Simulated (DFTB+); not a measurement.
## Energy and gradient calculation, with input and output: CH8GaNO

- system: CH8GaNO, SMILES C[O][GaH2-][NH3+]
- method: GFN1-xTB, R-SCC, dispersion built in (DFTB+ 25.1)

The geometry comes from this level: GFN2-xTB.

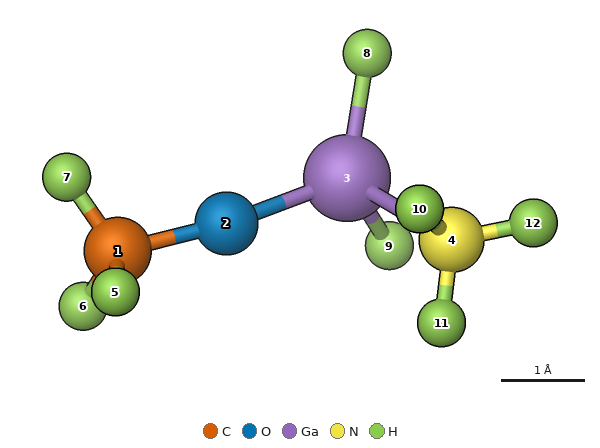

Fig. 1: The input geometry (ball-and-stick view, seen at a tilt; atoms are numbered from 1 in the order of the input). Sticks mark near contacts. Bond lengths as drawn: C–H 1.09 to 1.10 Å, C–O 1.40 Å, Ga–H 1.54 Å, Ga–N 2.19 Å, Ga–O 1.72 Å and H–N 1.02 Å.

**Input file (dftb_in.hsd)**
```
Geometry = GenFormat {
  <<< "start.gen"
}

Hamiltonian = xTB {
  Method = "GFN1-xTB"
  MaxSCCIterations = 100
  Mixer = Anderson {}
}

Analysis {
  PrintForces = Yes
}

Options {
  WriteResultsTag = Yes
}

ParserOptions {
  ParserVersion = 14
}
```

**File start.gen**
```
12 C
C O Ga N H
   1  1     -1.528340      1.501810     -0.498480
   2  2     -0.747510      0.476720      0.057260
   3  3     -0.061450     -0.792690      0.989750
   4  4      1.723000     -1.003380     -0.256360
   5  5     -1.051210      1.875490     -1.411060
   6  5     -1.632450      2.333010      0.204190
   7  5     -2.525200      1.132780     -0.753450
   8  5     -0.723560     -2.173830      0.809470
   9  5      0.561720     -0.364490      2.333570
  10  5      1.386140     -1.125130     -1.210760
  11  5      2.215690     -0.111890     -0.216160
  12  5      2.383150     -1.748410     -0.047960
```

Run as:
```bash
dftb+ > run.log
```

**Output**
```
|  DFTB+ development version (commit: a23bfb2)

Reading input file 'dftb_in.hsd'
Parser version: 14

--------------------------------------------------------------------------------

Processed input in HSD format written to 'dftb_pin.hsd'

Starting initialization...
--------------------------------------------------------------------------------
OpenMP threads:              1
Chosen random seed:          2141218797
Current stacksize:           unlimited
Mode:                        Static calculation
Self consistent charges:     Yes
SCC-tolerance:                 0.100000E-04
Max. scc iterations:                    100
Shell resolved Hubbard:      Yes
Spin polarisation:           No
Nr. of up electrons:            13.000000
Nr. of down electrons:          13.000000
Periodic boundaries:         No
Electronic solver:           Relatively robust
Mixer:                       Anderson mixer
Mixing parameter:                  0.050000
Nr. of chrg. vectors to mix:              4
Max. SCC-cycles:                        100
tblite library version:      0.3.0
-> parametrization:          GFN1-xTB
-> repulsion:                Yes
-> dispersion:               Yes
-> halogen bonding:          Yes
-> electrostatics:           Yes
   -> isotropic:             Yes
   -> anisotropic:           No
   -> third-order:           Yes
Electronic temperature:              0.950045E-03 H      0.258520E-01 eV
Initial charges:             Set automatically (system chrg:   0.000E+00)
Included shells:             C:  s, p
                             O:  s, p
                            Ga:  s, p, d
                             N:  s, p
                             H:  s, s2
Extra options:
                             Mulliken analysis
                             Force calculation
Force type                   original

--------------------------------------------------------------------------------

***  Geometry step: 0

 iSCC Total electronic   Diff electronic      SCC error
    1   -0.15686847E+02    0.00000000E+00    0.13857902E+01
    2   -0.15691594E+02   -0.15686847E+02    0.13651426E+01
    3   -0.15683757E+02   -0.47465872E-02    0.64409725E+00
    4   -0.15810684E+02    0.78370058E-02    0.53876598E+00
    5   -0.15623076E+02   -0.12692749E+00    0.84648761E+00
    6   -0.15836631E+02    0.18760803E+00    0.12670438E+00
    7   -0.15839366E+02   -0.21355446E+00    0.46477249E-01
    8   -0.15839413E+02   -0.27356127E-02    0.43603919E-01
    9   -0.15839931E+02   -0.46796052E-04    0.13973155E-01
   10   -0.15839958E+02   -0.51762725E-03    0.77845945E-02
   11   -0.15839961E+02   -0.27372516E-04    0.71876160E-02
   12   -0.15839971E+02   -0.30897945E-05    0.27451560E-02
   13   -0.15839971E+02   -0.96076880E-05    0.25300429E-02
   14   -0.15839971E+02   -0.35911306E-07    0.15387892E-02
   15   -0.15839971E+02   -0.11636297E-06    0.17233887E-02
   16   -0.15839971E+02    0.57365488E-07    0.14869989E-02
   17   -0.15839971E+02    0.39609644E-07    0.11146249E-02
   18   -0.15839971E+02   -0.67471197E-07    0.31479397E-03
   19   -0.15839971E+02   -0.23918924E-06    0.27794727E-03
   20   -0.15839971E+02   -0.12163696E-07    0.17590064E-03
   21   -0.15839971E+02   -0.28724534E-07    0.15562513E-03
   22   -0.15839971E+02   -0.26686475E-08    0.10905865E-03
   23   -0.15839971E+02   -0.47610715E-08    0.11316033E-03
   24   -0.15839971E+02   -0.55370997E-09    0.10844692E-03
   25   -0.15839971E+02    0.30527580E-09    0.84304615E-04
   26   -0.15839971E+02    0.15867307E-09    0.71999067E-04
   27   -0.15839971E+02   -0.18616220E-09    0.69797961E-04
   28   -0.15839971E+02   -0.16088464E-10    0.38119637E-04
   29   -0.15839971E+02   -0.32805225E-09    0.31284678E-04
   30   -0.15839971E+02   -0.57696070E-10    0.16347200E-04
   31   -0.15839971E+02   -0.16705748E-09    0.13174018E-04
   32   -0.15839971E+02   -0.24419577E-10    0.99039345E-05

Total Energy:                      -15.7097842870 H         -427.4850 eV
Extrapolated to 0K:                -15.7097842870 H         -427.4850 eV
Total Mermin free energy:          -15.7097842870 H         -427.4850 eV
Force related energy:              -15.7097842870 H         -427.4850 eV

--------------------------------------------------------------------------------
--------------------------------------------------------------------------------
SCC                                    +       0.04 ( 83.4%)       0.08 ( 91.6%)
--------------------------------------------------------------------------------
Missing                                +       0.01 ( 16.6%)       0.01 (  8.4%)
Total                                  =       0.04 (100.0%)       0.08 (100.0%)
--------------------------------------------------------------------------------
```

**File detailed.out**
```
Fermi distribution function

Calculation with static geometry

********************************************************************************
 iSCC Total electronic   Diff electronic      SCC error
   32   -0.15839971E+02   -0.24419577E-10    0.99039345E-05
********************************************************************************

 Total charge:    -0.00000000

 Atomic gross charges (e)
 Atom           Charge
    1       0.19261217
    2      -0.55511496
    3       0.40507289
    4      -0.42675679
    5      -0.00216493
    6       0.00394955
    7       0.00428618
    8      -0.13347558
    9      -0.13368347
   10       0.21893474
   11       0.21767661
   12       0.20866361

Nr. of electrons (up):     26.00000000
Atom populations (up)
 Atom       Population
    1       3.80738783
    2       6.55511496
    3       2.59492711
    4       5.42675679
    5       1.00216493
    6       0.99605045
    7       0.99571382
    8       1.13347558
    9       1.13368347
   10       0.78106526
   11       0.78232339
   12       0.79133639

l-shell populations (up)
 Atom Sh.   l       Population
    1   1   0       0.96079660
    1   2   1       2.84659123
    2   1   0       1.60089126
    2   2   1       4.95422370
    3   1   0       1.11231939
    3   2   1       1.31479506
    3   3   2       0.16781267
    4   1   0       1.45933086
    4   2   1       3.96742593
    5   1   0       0.97937887
    5   2   0       0.02278606
    6   1   0       0.97498006
    6   2   0       0.02107039
    7   1   0       0.97470157
    7   2   0       0.02101225
    8   1   0       1.13034537
    8   2   0       0.00313021
    9   1   0       1.13055422
    9   2   0       0.00312925
   10   1   0       0.75882777
   10   2   0       0.02223750
   11   1   0       0.76060055
   11   2   0       0.02172285
   12   1   0       0.77386605
   12   2   0       0.01747035

Orbital populations (up)
 Atom Sh.   l   m       Population  Label
    1   1   0   0       0.96079660  s
    1   2   1  -1       0.90393606  p_y
    1   2   1   0       0.98729831  p_z
    1   2   1   1       0.95535686  p_x
    2   1   0   0       1.60089126  s
    2   2   1  -1       1.53025921  p_y
    2   2   1   0       1.73763349  p_z
    2   2   1   1       1.68633100  p_x
    3   1   0   0       1.11231939  s
    3   2   1  -1       0.50484605  p_y
    3   2   1   0       0.46087038  p_z
    3   2   1   1       0.34907863  p_x
    3   3   2  -2       0.07044763  d_xy
    3   3   2  -1       0.00524922  d_yz
    3   3   2   0       0.02064063  d_z2
    3   3   2   1       0.03690200  d_xz
    3   3   2   2       0.03457320  d_x2-y2
    4   1   0   0       1.45933086  s
    4   2   1  -1       1.16055510  p_y
    4   2   1   0       1.36756312  p_z
    4   2   1   1       1.43930771  p_x
    5   1   0   0       0.97937887  s
    5   2   0   0       0.02278606  s2
    6   1   0   0       0.97498006  s
    6   2   0   0       0.02107039  s2
    7   1   0   0       0.97470157  s
    7   2   0   0       0.02101225  s2
    8   1   0   0       1.13034537  s
    8   2   0   0       0.00313021  s2
    9   1   0   0       1.13055422  s
    9   2   0   0       0.00312925  s2
   10   1   0   0       0.75882777  s
   10   2   0   0       0.02223750  s2
   11   1   0   0       0.76060055  s
   11   2   0   0       0.02172285  s2
   12   1   0   0       0.77386605  s
   12   2   0   0       0.01747035  s2

Fermi level:                        -0.2822772575 H           -7.6812 eV
Band energy:                       -14.2567596493 H         -387.9462 eV
TS:                                  0.0000000000 H            0.0000 eV
Band free energy (E-TS):           -14.2567596493 H         -387.9462 eV
Extrapolated E(0K):                -14.2567596493 H         -387.9462 eV
Input / Output electrons (q):     26.0000000000     26.0000000000

Energy H0:                         -15.9126851849 H         -433.0062 eV
Energy SCC:                          0.0727138496 H            1.9786 eV
Total Electronic energy:           -15.8399713354 H         -431.0276 eV
Repulsive energy:                    0.1331999379 H            3.6246 eV
Halogen correction energy:           0.0000000000 H            0.0000 eV
Total energy:                      -15.7097842870 H         -427.4850 eV
Extrapolated to 0:                 -15.7097842870 H         -427.4850 eV
Total Mermin free energy:          -15.7097842870 H         -427.4850 eV
Force related energy:              -15.7097842870 H         -427.4850 eV

Non-constrained calculation

SCC converged

Total Forces
    1      0.002047303496     -0.000969940351     -0.000486639240
    2     -0.004862189093      0.013616083658     -0.012121228798
    3      0.009286405491     -0.023948156339      0.020467841564
    4      0.004049487541      0.001916784456     -0.005356559758
    5     -0.000588207300      0.003022140213     -0.003232028017
    6     -0.001758154341      0.004594413652      0.001340234104
    7     -0.004857229035      0.000638077188     -0.001946359217
    8      0.000071180901      0.000779231771     -0.001499315056
    9      0.000331424164      0.001236092467     -0.001034187846
   10      0.004541186628      0.001293929990      0.008163424154
   11     -0.003487467716     -0.008687160659     -0.001641151605
   12     -0.004773740737      0.006508503954     -0.002654030285

Maximal derivative component:        0.239482E-01 au

Dipole moment:    1.68479077   -0.11139778   -1.27123224 au
Dipole moment:    4.28231135   -0.28314494   -3.23115031 Debye
```

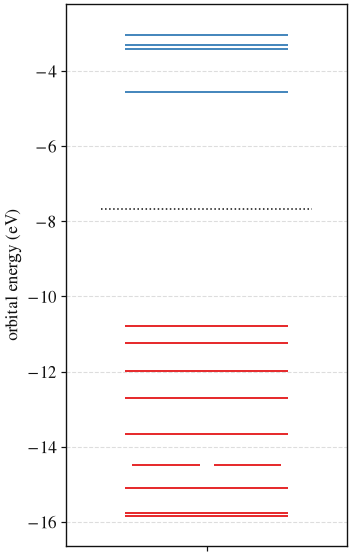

Fig. 2: Orbital energies near the frontier; the dotted line parts filled from empty levels, and levels within 0.02 eV of each other stand side by side. Highest filled −10.79 eV, lowest empty −4.57 eV, 6.22 eV apart.

**Key numbers**

- outcome: converged
- Mermin free energy: −15.709784 hartree
- basis functions: 37
- largest force: 1.689 eV/Å
- HOMO: −10.79 eV
- LUMO: −4.57 eV
- dipole moment: 5.37 D
- hardware: 1 thread of Intel Xeon (Sapphire Rapids), 32 GiB of memory available, shared host
- peak memory: 0.073 GiB

**Remarks**

Settings chosen away from the usual ones: mixer.

Time and hardware: the DFTB+ run behind this (12 atoms in its input) took 0.12 s of wall time on one thread of Intel Xeon Platinum 8488C (Sapphire Rapids). The machine was shared with other jobs, which can slow a run.
